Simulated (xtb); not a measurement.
Frequency calculation, with input and output: Si2NH8 (charge +1) (part 1 of 2)

The run: frequency calculation of Si2NH8, charge +1, SMILES [NH3+][SiH2][SiH3]. Method and program: GFN2-xTB (xtb 6.7.1).

The geometry was optimised with GFN2-xTB.

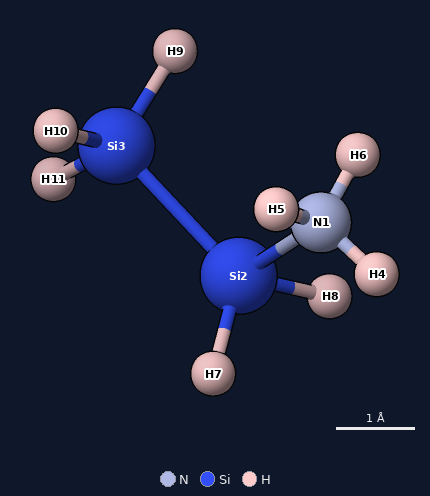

Figure 1. The structure as given in the input (ball-and-stick view, seen at a tilt; atoms are numbered from 1 in the order of the input).

## Summary

```tsv
quantity	value
outcome	converged
electrons treated	20
total energy	−10.040639 hartree
dispersion energy	−0.004812 hartree
basis functions	32
HOMO	−14.91 eV
LUMO	−11.00 eV
zero-point energy	0.076786 hartree
wavenumbers, lowest and highest	35 and 3368 cm⁻¹
hardware	1 thread of Intel Xeon @ 2.70GHz, 189 GiB of memory available, shared host
wall time	0.57 s
peak memory	0.071 GiB
```

Settings chosen away from the usual ones: method = gfn2-xtb; task = frequencies; x = {"hess_scc_accuracy": 1}; geo = {"prev": "A"}.

## Input file (geom.xyz)
```
11
start
N     -0.97348100     1.25583500    -0.37419000
Si    -0.46133900    -0.66343400    -0.52171100
Si     1.45360800    -0.89741000     0.82637200
H     -1.80477900     1.45602200    -0.93197100
H     -0.23471900     1.87505000    -0.70567900
H     -1.18689000     1.52155800     0.58650000
H     -0.42853600    -0.65097700    -1.98479100
H     -1.78666900    -1.15514100    -0.14295800
H      1.07413200    -0.47773400     2.17972000
H      2.46324600     0.02389300     0.29411700
H      1.88542800    -2.28767000     0.77458100
```

## File xcontrol
```
$chrg 1
$spin 0
$hess
   sccacc=1
$end
```

Launch command:
```bash
xtb geom.xyz -I xcontrol --gfn2 --hess | tee xtb.out
```

## Output
```
* xtb version 6.7.1
   ID    Z sym.   atoms
    1    7 N      1
    2   14 Si     2, 3
    3    1 H      4-11

           -------------------------------------------------
          |                Calculation Setup                |
           -------------------------------------------------

          program call               : xtb geom.xyz -I xcontrol --gfn2 --hess
          coordinate file            : geom.xyz
          omp threads                :                     1

           -------------------------------------------------
          |                 G F N 2 - x T B                 |
           -------------------------------------------------

      * Hamiltonian:
        H0-scaling (s, p, d)           1.850000    2.230000    2.230000
        zeta-weighting                 0.500000
      * Dispersion:
        s8                             2.700000
        a1                             0.520000
        a2                             5.000000
        s9                             5.000000
      * Repulsion:
        kExp                           1.500000    1.000000
        rExp                           1.000000
      * Coulomb:
        alpha                          2.000000
        third order                    shell-resolved
        anisotropic                    true
        a3                             3.000000
        a5                             4.000000
        cn-shift                       1.200000
        cn-exp                         4.000000
        max-rad                        5.000000

          ...................................................
          :                      SETUP                      :
          :.................................................:
          :  # basis functions                  32          :
          :  # atomic orbitals                  30          :
          :  # shells                           16          :
          :  # electrons                        20          :
          :  max. iterations                   250          :
          :  Hamiltonian                  GFN2-xTB          :
          :  restarted?                      false          :
          :  GBSA solvation                  false          :
          :  PC potential                    false          :
          :  electronic temp.          300.0000000     K    :
          :  accuracy                    1.0000000          :
          :  -> integral cutoff          0.2500000E+02      :
          :  -> integral neglect         0.1000000E-07      :
          :  -> SCF convergence          0.1000000E-05 Eh   :
          :  -> wf. convergence          0.1000000E-03 e    :
          :  Broyden damping             0.4000000          :
          :  net charge                          1          :
          :  unpaired electrons                  0          :
          ...................................................

 iter      E             dE          RMSdq      gap      omega  full diag
   1    -10.0492166 -0.100492E+02  0.633E+00    4.24       0.0  T
   2    -10.1414327 -0.922160E-01  0.566E+00    3.77       1.0  T
   3    -10.1445261 -0.309343E-02  0.462E+00    3.73       1.0  T
   4    -10.1462880 -0.176192E-02  0.102E+00    3.88       1.0  T
   5    -10.1465768 -0.288812E-03  0.594E-01    3.86       1.0  T
   6    -10.1467857 -0.208856E-03  0.204E-01    3.92       1.0  T
   7    -10.1468063 -0.205917E-04  0.942E-02    3.90       1.0  T
   8    -10.1468147 -0.845613E-05  0.452E-02    3.91       1.0  T
   9    -10.1468173 -0.257779E-05  0.208E-02    3.91       1.4  T
  10    -10.1468184 -0.106935E-05  0.643E-03    3.91       4.7  T
  11    -10.1468184 -0.294412E-07  0.198E-03    3.91      15.2  T
  12    -10.1468184 -0.254947E-08  0.971E-04    3.91      31.1  T
  13    -10.1468184 -0.618570E-09  0.134E-04    3.91     224.8  T

   *** convergence criteria satisfied after 13 iterations ***

         #    Occupation            Energy/Eh            Energy/eV
      -------------------------------------------------------------
         1        2.0000           -0.9438209             -25.6827
       ...           ...                  ...                  ...
         4        2.0000           -0.7497025             -20.4004
         5        2.0000           -0.7472520             -20.3338
         6        2.0000           -0.6643306             -18.0774
         7        2.0000           -0.5994815             -16.3127
         8        2.0000           -0.5806160             -15.7994
         9        2.0000           -0.5800859             -15.7849
        10        2.0000           -0.5479132             -14.9095 (HOMO)
        11                         -0.4042032             -10.9989 (LUMO)
        12                         -0.3847046             -10.4683
        13                         -0.3616945              -9.8422
        14                         -0.3389269              -9.2227
        15                         -0.3205425              -8.7224
       ...                                ...                  ...
        30                          0.6838298              18.6080
      -------------------------------------------------------------
                  HL-Gap            0.1437100 Eh            3.9105 eV
             Fermi-level           -0.4760582 Eh          -12.9542 eV

 SCC (total)                   0 d,  0 h,  0 min,  0.012 sec
 SCC setup                      ...        0 min,  0.000 sec (  1.643%)
 Dispersion                     ...        0 min,  0.000 sec (  0.603%)
 classical contributions        ...        0 min,  0.000 sec (  0.375%)
 integral evaluation            ...        0 min,  0.002 sec ( 14.491%)
 iterations                     ...        0 min,  0.006 sec ( 52.823%)
 molecular gradient             ...        0 min,  0.003 sec ( 28.081%)
 printout                       ...        0 min,  0.000 sec (  1.372%)

         :::::::::::::::::::::::::::::::::::::::::::::::::::::
         ::                     SUMMARY                     ::
         :::::::::::::::::::::::::::::::::::::::::::::::::::::
         :: total energy             -10.040638567259 Eh    ::
         :: gradient norm              0.000044753171 Eh/a0 ::
         :: HOMO-LUMO gap              3.910549054815 eV    ::
         ::.................................................::
         :: SCC energy               -10.146810400209 Eh    ::
         :: -> isotropic ES            0.112123438340 Eh    ::
         :: -> anisotropic ES         -0.006696829953 Eh    ::
         :: -> anisotropic XC         -0.001195425389 Eh    ::
         :: -> dispersion             -0.004811739323 Eh    ::
         :: repulsion energy           0.106171832949 Eh    ::
         :: add. restraining           0.000000000000 Eh    ::
         :: total charge               1.000000000000 e     ::
         :::::::::::::::::::::::::::::::::::::::::::::::::::::

           -------------------------------------------------
          |                Numerical Hessian                |
           -------------------------------------------------
step length          :   0.00500
SCC accuracy         :   1.00000
Hessian scale factor :   1.00000
frozen atoms in %    :   0.00000    0
RMS gradient         :   0.00004
estimated CPU  time      0.01 min

writing file <hessian>.

 projected vibrational frequencies (cm⁻¹)
eigval :       -0.00    -0.00    -0.00    -0.00     0.00     0.00
eigval :       35.43   114.57   121.36   309.49   375.24   429.39
eigval :      452.60   473.58   557.24   641.98   697.13   710.65
eigval :      749.18   750.57   767.82   808.46  1322.68  1474.52
eigval :     1477.16  2237.81  2240.80  2268.83  2284.82  2332.74
eigval :     3340.87  3362.19  3367.98
           -------------------------------------------------
          |                Property Printout                |
           -------------------------------------------------

    * Orbital Energies and Occupations

         #    Occupation            Energy/Eh            Energy/eV
      -------------------------------------------------------------
         1        2.0000           -0.9438198             -25.6826
         2        2.0000           -0.8462801             -23.0285
         3        2.0000           -0.8159773             -22.2039
         4        2.0000           -0.7497029             -20.4005
         5        2.0000           -0.7472522             -20.3338
         6        2.0000           -0.6643305             -18.0774
         7        2.0000           -0.5994807             -16.3127
         8        2.0000           -0.5806158             -15.7994
         9        2.0000           -0.5800855             -15.7849
        10        2.0000           -0.5479122             -14.9094 (HOMO)
        11                         -0.4042019             -10.9989 (LUMO)
        12                         -0.3847037             -10.4683
        13                         -0.3616936              -9.8422
        14                         -0.3389263              -9.2227
        15                         -0.3205419              -8.7224
        16                         -0.3125525              -8.5050
        17                         -0.2651208              -7.2143
        18                         -0.2517564              -6.8506
        19                         -0.2155830              -5.8663
        20                         -0.1885058              -5.1295
        21                         -0.1804439              -4.9101
       ...                                ...                  ...
        30                          0.6838307              18.6080
      -------------------------------------------------------------
                  HL-Gap            0.1437103 Eh            3.9106 eV
             Fermi-level           -0.4760570 Eh          -12.9542 eV

     #   Z          covCN         q      C6AA      α(0)
     1   7 N        3.352    -0.329    28.450     7.922
     2  14 Si       3.537     0.436   100.982    19.376
     3  14 Si       3.682     0.399    99.784    19.137
     4   1 H        0.860     0.243     0.913     1.497
     5   1 H        0.860     0.229     0.970     1.543
     6   1 H        0.860     0.229     0.971     1.543
     7   1 H        0.918    -0.021     3.443     2.902
     8   1 H        0.918    -0.021     3.442     2.902
     9   1 H        0.917    -0.056     4.235     3.219
    10   1 H        0.917    -0.056     4.231     3.217
    11   1 H        0.920    -0.054     4.196     3.204
```
